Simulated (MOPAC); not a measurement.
# CIF2 (SMILES F[C](F)I): PM6

What is the vertical ionisation energy of CIF2 at PM6? 

Program for the calculation: MOPAC 23.2.5.

11 further runs of the same task are left out: 11 set aside as unsound or not needed.

### 1 The molecule

The species is CIF2 (4 atoms), meant as a doublet with charge 0. SMILES: `F[C](F)I`. Geometry: optimised at PM6.

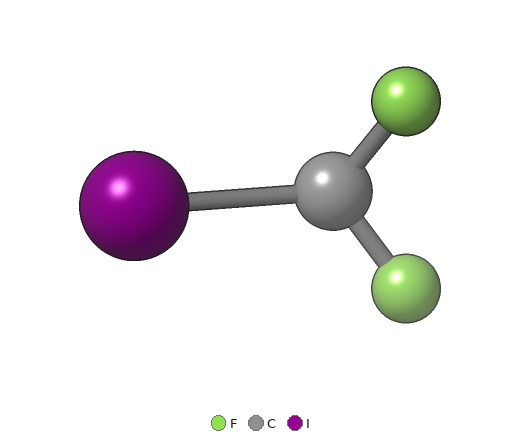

The structure, seen from a chosen angle (fluorine green, carbon grey, iodine purple).

### 2 Vibrational wavenumbers at PM6

File input.mop:

```
PM6 FORCE UHF CHARGE=0 THERMO AUX(PRECISION=9) THREADS=1


F 1.204936 1 0.001605 1 0.719765 1
C 0.014464 1 -0.116570 1 0.227360 1
F -0.198448 1 -1.387156 1 0.109257 1
I -0.902377 1 1.366847 1 -1.039705 1
```

Run with:

```bash
$ mopac input.mop
```

input.out:

```text
MOPAC v23.2.5
PM6 CALCULATION RESULTS
[...]
           Empirical Formula: C F2 I  =     4 atoms
      MOLECULAR POINT GROUP   :   Cs
[...]
 DIPOLE           X         Y         Z       TOTAL
 POINT-CHG.     0.103    -0.137     0.490     0.519
 HYBRID        -0.558     0.741    -0.452     1.032
 SUM           -0.455     0.604     0.038     0.757
          GRADIENT NORM =   0.01822
[...]
          ZERO POINT ENERGY       5.650 KCAL/MOL
[...]
 FREQUENCY           171.92         F 1 -- F 3         +23.4% (275.1%)      0.0%
[...]
 FREQUENCY           205.21         F 1 -- F 3         +26.1% (158.4%)    100.0%
[...]
 FREQUENCY           349.00         C 2 -- I 4         +30.1% ( 91.6%)     39.4%
[...]
 FREQUENCY           618.74         F 1 -- F 3         +28.7% (109.1%)    100.0%
[...]
 FREQUENCY          1291.34         C 2 -- F 3         +31.7% ( 81.5%)     69.3%
[...]
 FREQUENCY          1315.80         C 2 -- F 3         +33.9% ( 85.9%)     82.2%
[...]
   TEMP. (K)   PARTITION FUNCTION   H.O.F.    ENTHALPY  HEAT CAPACITY ENTROPY
                                   KCAL/MOL   CAL/MOLE    CAL/K/MOL  CAL/K/MOL
 298.00  VIB.     0.3660D+01                  1061.4404     6.5700     6.1400
         ROT.     0.1410D+06                   888.2803     2.9808    26.5417
         INT.     0.5159D+06                  1949.7207     9.5508    32.6818
         TRA.     0.2275D+28                  1480.4672     4.9680    41.4163
         TOT.                      -62.338    3430.1879    14.5189    74.0981
 200.00  VIB.     0.2012D+01                   484.5616     5.1195     3.8118
         ROT.     0.7751D+05                   596.1613     2.9808    25.3531
[...]
           FORCE CONSTANT IN CARTESIAN COORDINATES (Millidynes/A)
    ATOM   CHEMICAL       X               Y               Z
   NUMBER   SYMBOL  FORCE CONSTANT  FORCE CONSTANT  FORCE CONSTANT
      1       F        8.041448        1.022659        0.087023
      2       C        7.951833        7.733889        0.717396
      3       F        1.885183        7.178921        0.087025
      4       I        0.522901        0.850670        0.261538
[...]
 * JOB ENDED NORMALLY *
[...]
```

Wall time 0.12 s (1 thread of Intel Xeon 6975P-C (Granite Rapids), shared host).

### 3 The singlet cation: a single-point energy at PM6

File job.mop:

```
PM6 DISP CHARGE=1 1SCF AUX(PRECISION=6) THREADS=1
CF2I, PM6

F 1.204936 1 0.001605 1 0.719765 1
C 0.014464 1 -0.116570 1 0.227360 1
F -0.198448 1 -1.387156 1 0.109257 1
I -0.902377 1 1.366847 1 -1.039705 1
```

Run with:

```bash
$ mopac job.mop
```

job.out:

```text
MOPAC v23.2.5
PM6 CALCULATION RESULTS
[...]
           Empirical Formula: C F2 I  =     4 atoms
      MOLECULAR POINT GROUP   :   Cs
[...]
     SCF FIELD WAS ACHIEVED
[...]
                              SUM =        164.32426 KCAL/MOL = FINAL HEAT OF FORMATION
          TOTAL ENERGY            =      -1302.67502 EV
          ELECTRONIC ENERGY       =      -2652.70283 EV
          CORE-CORE REPULSION     =       1350.02781 EV
          COSMO AREA              =        105.31 SQUARE ANGSTROMS
          COSMO VOLUME            =         90.80 CUBIC ANGSTROMS
          IONIZATION POTENTIAL    =         16.617170 EV
          HOMO LUMO ENERGIES (EV) =        -16.617 -9.414
          NO. OF FILLED LEVELS    =         12
          MOLECULAR WEIGHT        =        176.9123         POINT GROUP:  Cs
[...]
                             CARTESIAN COORDINATES
   1    F        1.204936000     0.001605000     0.719765000
   2    C        0.014464000    -0.116570000     0.227360000
   3    F       -0.198448000    -1.387156000     0.109257000
   4    I       -0.902377000     1.366847000    -1.039705000
           Empirical Formula: C F2 I  =     4 atoms
      MOLECULAR POINT GROUP   :   Cs
[...]
              NET ATOMIC CHARGES AND DIPOLE CONTRIBUTIONS
  ATOM NO.   TYPE          CHARGE      No. of ELECS.   s-Pop       p-Pop       d-Pop
    1          F           0.006154        6.9938     1.96805     5.02580
    2          C           0.530112        3.4699     1.33514     2.13475
    3          F           0.006147        6.9939     1.96805     5.02581
    4          I           0.457587        6.5424     1.98644     4.55059     0.00538
 DIPOLE           X         Y         Z       TOTAL
 POINT-CHG.     0.669    -1.290     1.399     2.017
 HYBRID         0.020    -0.012    -0.019     0.030
 SUM            0.689    -1.302     1.380     2.018
[...]
 * JOB ENDED NORMALLY *
[...]
```

Run time: 0.04 s. Hardware: 1 thread of Intel Xeon 6975P-C (Granite Rapids), shared host.

### 4 What came out

Level: PM6.

| quantity | value |
| --- | --- |
| run 2, PM6: heat of formation | -62.3 kcal/mol |
| run 2, PM6: lowest harmonic wavenumber | 172 cm⁻¹ |
| run 2, PM6: highest harmonic wavenumber | 1316 cm⁻¹ |
| run 2, PM6: zero-point energy | 23.6 kJ/mol |
| singlet cation: total energy | -47.87242 Eh |
| singlet cation: HOMO energy | -16.62 eV |
| singlet cation: LUMO energy | -9.41 eV |
| singlet cation: HOMO–LUMO gap | 7.20 eV |
| singlet cation: heat of formation | 164.3 kcal/mol |
| vertical ionisation energy (to the singlet cation) | 9.829 eV |

Removing an electron at fixed nuclei costs 9.83 eV (227 kcal/mol). Only the singlet of the ionised species was computed; a triplet could lie lower. All 6 modes (run 2, PM6) are real, so the shape is a minimum at this level.
